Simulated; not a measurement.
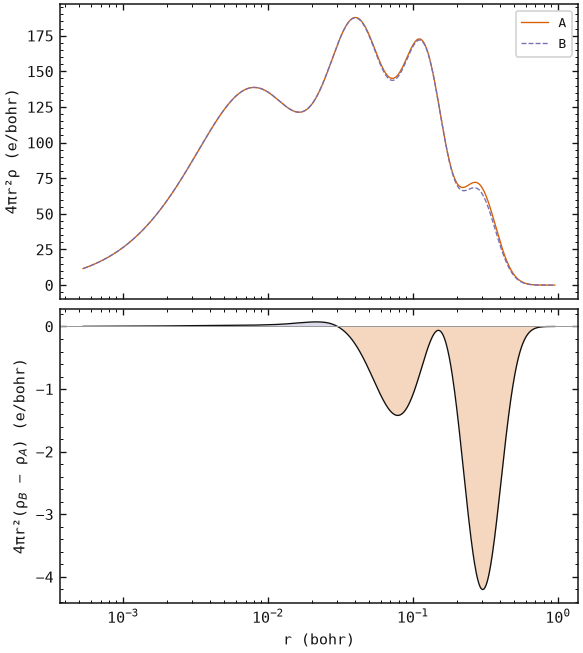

Two charge states of americium were computed: Am⁵³⁺ in [Kr] 4d6 (high spin); Am⁵⁴⁺ in [Kr] 4d5 (high spin). All numbers are computed, not measured: scalar-relativistic Kohn-Sham, Slater X-alpha with alpha = 0.615, spin-polarised, spherical densities, point nucleus (the in-house radial solver).

The plot shows both radial densities and the radial density of run B less that of run A; on the logarithmic r axis, areas aren't charges.

Question: Assign A and B and describe the change of the density.

Answer: A is Am⁵³⁺ in [Kr] 4d6 (high spin); B is Am⁵⁴⁺ in [Kr] 4d5 (high spin). B holds hardly more charge than A anywhere and 1.0 electrons fewer where it is negative (most at r = 0.30 bohr), a net change of −1. The energy of B less that of A is 3190 eV.

Time and hardware: two timed runs behind this took 0.25 s of wall time each, on one thread (processor not recorded).
